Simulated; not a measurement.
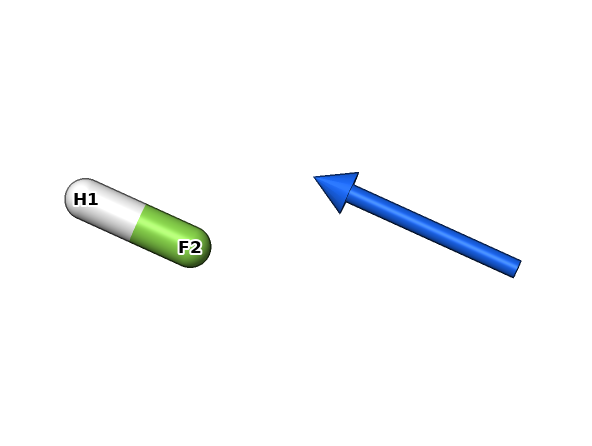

The arrow beside the molecule shows the direction of the dipole moment, from the negative to the positive end (its length means nothing). Computed geometry: PBE0-D4/def2-TZVP optimisation. Level of theory: RKS PBE0-D4/def2-TZVP.

How large is the dipole moment?

1.93 D; it points from the side of F2 to the side of H1 (the outermost atoms at the two ends).

The PBE0-D4/def2-TZVP vibrational analysis behind this (2 atoms in its input) took 0.8 s on 4 threads of Arm Neoverse V1. The host was shared, so the time is rough. The program was a development build.
